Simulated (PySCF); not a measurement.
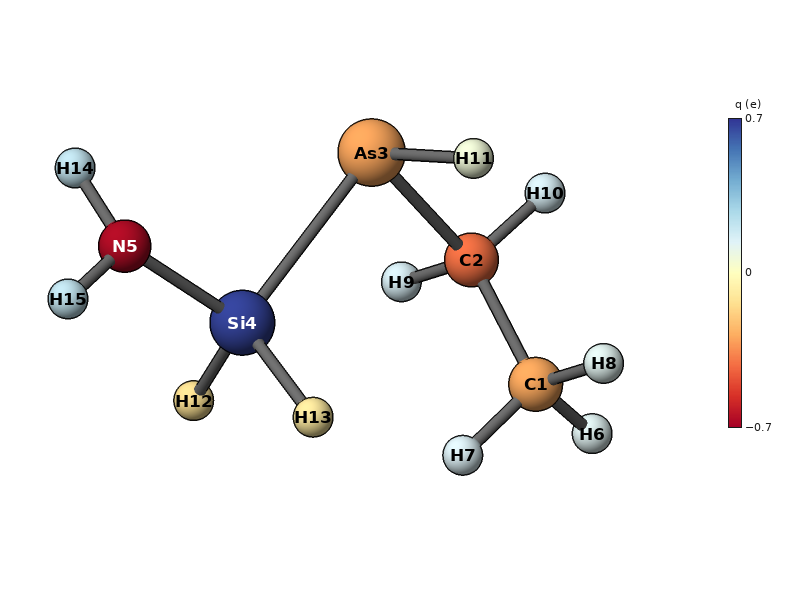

Atoms are coloured by their Mulliken charges. The computed structure is the end point of a PBE0-D3(BJ)/def2-SVP optimisation. No frequency run is at hand to confirm it as a minimum. Properties computed with PBE0/pcSseg-1 in dichloromethane (IEF-PCM) (PySCF 2.14.0).

List the Mulliken charges.

```tsv
atom	value (e)
C1	−0.29
C2	−0.41
As3	−0.29
Si4	0.66
N5	−0.66
H6	0.13
H7	0.14
H8	0.13
H9	0.15
H10	0.16
H11	0.06
H12	−0.12
H13	−0.09
H14	0.22
H15	0.22
```

Mulliken values depend strongly on the basis set and can even reverse the polarity of a bond.

The PBE0/pcSseg-1 NMR shielding run behind this (15 atoms in its input) took 18 s of wall time on one thread (processor not recorded).
